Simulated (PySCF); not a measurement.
NMR shielding calculation, with input and output: C$_{4}$NiO$_{4}$

System: C$_{4}$NiO$_{4}$ (Ni(CO)4), SMILES [O+]#[C-]->[Ni](<-[C-]#[O+])(<-[C-]#[O+])<-[C-]#[O+].
Method: GIAO B3LYP/default:pcSseg-1 Ni:pcSseg-2 NMR shielding, non-relativistic, gas phase (PySCF 2.14.0).

The geometry comes from this level: PBE0-D3(BJ)/def2-SVP. Figures and captions count atoms from 1; the log counts them from 0 in places.

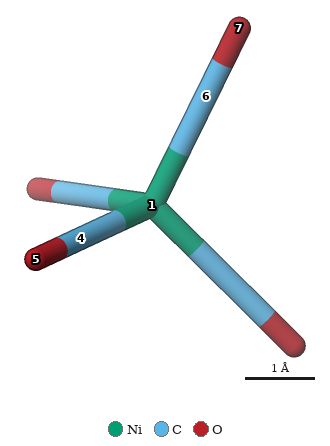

Fig. 1: The structure as given in the input (stick view, seen at a tilt; atoms are numbered from 1 in the order of the input). Sticks mark near contacts. Bond lengths as drawn: C–Ni 1.81 Å and C–O 1.14 Å.

**Input file**
```
{"job": {"kind": "nmr", "xc": "B3LYP", "basis": {"default": "pcSseg-1", "Ni": "pcSseg-2"}, "pop": false}, "charge": 0, "multiplicity": 1}
Ni    -0.010419     0.000760     0.008792
C     -0.014626    -0.017866     1.819847
O     -0.008063    -0.028754     2.957573
C      1.699054     0.000455    -0.583212
O      2.773196    -0.001645    -0.958074
C     -0.847335     1.488540    -0.595759
O     -1.365909     2.423803    -0.984116
C     -0.852598    -1.470013    -0.628090
O     -1.373309    -2.395279    -1.036953
```

The first line tells a small driver script what to run in PySCF; the rest is the geometry in Å.

Machine: 1 CPU thread, shared host.

**Log**
```
coarse grid: 11112 points
cycle   1  E = -1937.1339449310  dE =  2.476e+01  |g| = 1.009e+01  |ddm| = 4.275e+00
cycle   2  E = -1643.9471678913  dE =  2.932e+02  |g| = 5.520e+01  |ddm| = 2.257e+01
cycle   3  E = -1813.1416043495  dE = -1.692e+02  |g| = 3.524e+01  |ddm| = 1.568e+01
cycle   4  E = -1860.4743667531  dE = -4.733e+01  |g| = 2.935e+01  |ddm| = 5.435e+00
cycle   5  E = -1888.2435948978  dE = -2.777e+01  |g| = 2.551e+01  |ddm| = 3.713e+00
cycle   6  E = -1902.6398963596  dE = -1.440e+01  |g| = 2.227e+01  |ddm| = 3.913e+00
cycle   7  E = -1910.5054902756  dE = -7.866e+00  |g| = 1.974e+01  |ddm| = 5.453e+00
cycle   8  E = -1918.6368662242  dE = -8.131e+00  |g| = 1.768e+01  |ddm| = 7.940e+00
cycle   9  E = -1931.5582051130  dE = -1.292e+01  |g| = 1.520e+01  |ddm| = 6.546e+00
cycle  10  E = -1756.3838278111  dE =  1.752e+02  |g| = 1.655e+01  |ddm| = 4.963e+01
cycle  11  E = -1876.2293209652  dE = -1.198e+02  |g| = 1.964e+01  |ddm| = 5.283e+01
cycle  12  E = -1885.6509665476  dE = -9.422e+00  |g| = 1.897e+01  |ddm| = 3.192e+00
cycle  13  E = -1872.6395084744  dE =  1.301e+01  |g| = 2.341e+01  |ddm| = 5.380e+00
cycle  14  E = -1868.7137534114  dE =  3.926e+00  |g| = 2.291e+01  |ddm| = 2.988e+00
cycle  15  E = -1873.5858063149  dE = -4.872e+00  |g| = 2.356e+01  |ddm| = 4.130e+00
cycle  16  E = -1851.8503199614  dE =  2.174e+01  |g| = 2.324e+01  |ddm| = 5.073e+00
cycle  17  E = -1845.3821530466  dE =  6.468e+00  |g| = 2.494e+01  |ddm| = 4.510e+00
cycle  18  E = -1819.3630517302  dE =  2.602e+01  |g| = 3.258e+01  |ddm| = 1.141e+01
cycle  19  E = -1538.0729343485  dE =  2.813e+02  |g| = 2.724e+01  |ddm| = 5.888e+01
cycle  20  E = -1932.8723319887  dE = -3.948e+02  |g| = 9.140e+00  |ddm| = 6.112e+01
cycle  21  E = -1857.6521924480  dE =  7.522e+01  |g| = 1.596e+01  |ddm| = 2.912e+01
cycle  22  E = -1934.2566141713  dE = -7.660e+01  |g| = 7.843e+00  |ddm| = 2.043e+01
cycle  23  E = -1911.2158628632  dE =  2.304e+01  |g| = 1.214e+01  |ddm| = 4.381e+01
cycle  24  E = -1948.0512442841  dE = -3.684e+01  |g| = 6.510e+00  |ddm| = 4.328e+01
cycle  25  E = -1940.9968053043  dE =  7.054e+00  |g| = 5.982e+00  |ddm| = 1.298e+01
cycle  26  E = -1957.9502494930  dE = -1.695e+01  |g| = 4.022e+00  |ddm| = 1.287e+01
cycle  27  E = -1960.2528054861  dE = -2.303e+00  |g| = 2.857e+00  |ddm| = 3.375e+00
cycle  28  E = -1961.4975960581  dE = -1.245e+00  |g| = 8.379e-01  |ddm| = 1.469e+00
cycle  29  E = -1961.4585199677  dE =  3.908e-02  |g| = 1.252e+00  |ddm| = 7.908e-01
cycle  30  E = -1961.4993412607  dE = -4.082e-02  |g| = 1.052e+00  |ddm| = 3.513e-01
final grid: 102704 points
cycle  31  E = -1952.2309947090  dE =  9.376e+00  |g| = 9.099e+00  |ddm| = 2.888e+00
cycle  32  E = -1870.2270665467  dE =  8.200e+01  |g| = 2.629e+01  |ddm| = 1.932e+01
cycle  33  E = -1949.3414964534  dE = -7.911e+01  |g| = 1.191e+01  |ddm| = 1.636e+01
cycle  34  E = -1953.0263721843  dE = -3.685e+00  |g| = 7.560e+00  |ddm| = 2.712e+00
cycle  35  E = -1958.7895821703  dE = -5.763e+00  |g| = 5.052e+00  |ddm| = 4.292e+00
cycle  36  E = -1959.5283458778  dE = -7.388e-01  |g| = 4.849e+00  |ddm| = 2.662e+00
cycle  37  E = -1959.9350314026  dE = -4.067e-01  |g| = 4.279e+00  |ddm| = 9.201e-01
cycle  38  E = -1959.2887259425  dE =  6.463e-01  |g| = 5.183e+00  |ddm| = 7.004e-01
cycle  39  E = -1960.3355901264  dE = -1.047e+00  |g| = 3.982e+00  |ddm| = 3.471e-01
cycle  40  E = -1961.6722524300  dE = -1.337e+00  |g| = 1.117e+00  |ddm| = 7.795e-01
cycle  41  E = -1961.6631483575  dE =  9.104e-03  |g| = 1.136e+00  |ddm| = 2.832e-01
cycle  42  E = -1961.7762327421  dE = -1.131e-01  |g| = 3.362e-01  |ddm| = 2.519e-01
cycle  43  E = -1961.7824748795  dE = -6.242e-03  |g| = 2.139e-01  |ddm| = 1.830e-01
cycle  44  E = -1961.7878145776  dE = -5.340e-03  |g| = 4.134e-02  |ddm| = 9.012e-02
cycle  45  E = -1961.7880269749  dE = -2.124e-04  |g| = 1.390e-02  |ddm| = 2.006e-02
cycle  46  E = -1961.7880451164  dE = -1.814e-05  |g| = 5.336e-03  |ddm| = 6.582e-03
cycle  47  E = -1961.7880482718  dE = -3.155e-06  |g| = 1.338e-03  |ddm| = 1.870e-03
cycle  48  E = -1961.7880484238  dE = -1.520e-07  |g| = 6.476e-04  |ddm| = 5.646e-04
cycle  49  E = -1961.7880484847  dE = -6.085e-08  |g| = 6.537e-05  |ddm| = 2.884e-04
cycle  50  E = -1961.7880484851  dE = -4.602e-10  |g| = 5.992e-05  |ddm| = 6.739e-05
cycle  51  E = -1961.7880484854  dE = -3.206e-10  |g| = 3.524e-05  |ddm| = 2.511e-05
cycle  52  E = -1961.7880484855  dE = -1.064e-10  |g| = 1.568e-05  |ddm| = 1.080e-05
```

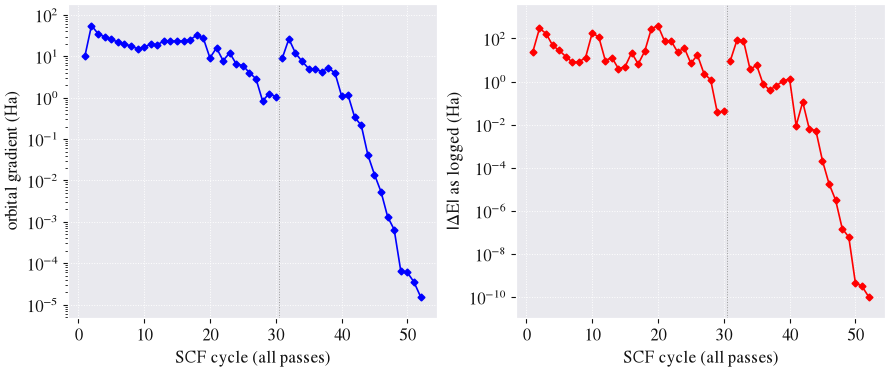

Fig. 2: Convergence of the self-consistent field: orbital gradient and size of the energy change against the SCF cycle. The dotted line marks the change from a coarse to the final integration grid. The first 30 cycles use a coarse grid, the final grid takes over at cycle 31, and the field converges after 52 cycles in all.

```
converged SCF energy = -1961.7880484855

GIAO shielding tensors (ppm)
atom      isotropic    diamagn.    paramagn.     s11        s22        s33       span
  0 Ni   -1761.961    2292.082   -4054.042  -1768.591  -1761.348  -1755.943     12.649
  1 C      -26.595     253.862    -280.457   -167.534   -167.412    255.161    422.695
  2 O      -81.667     402.970    -484.637   -288.306   -288.073    331.378    619.684
  3 C      -26.349     253.891    -280.240   -167.192   -167.102    255.247    422.438
  4 O      -80.799     403.022    -483.821   -287.014   -286.916    331.534    618.549
  5 C      -26.523     253.873    -280.396   -167.475   -167.272    255.180    422.655
  6 O      -81.449     402.984    -484.433   -288.033   -287.749    331.437    619.470
  7 C      -26.499     253.873    -280.372   -167.415   -167.266    255.184    422.599
  8 O      -81.359     402.988    -484.347   -287.908   -287.599    331.429    619.337
```

**Summary**

| quantity | value |
| --- | --- |
| outcome | converged |
| total energy | −1961.788048 hartree |
| HOMO | −7.51 eV |
| LUMO | −1.31 eV |
| dipole moment | 0.01 D |
| isotropic shielding, Ni | −1762.0 ppm |
| isotropic shielding, C | −26.6 to −26.3 ppm |
| isotropic shielding, O | −81.7 to −80.8 ppm |
| wall time | 82 s |
| peak memory | 1.4 GiB |
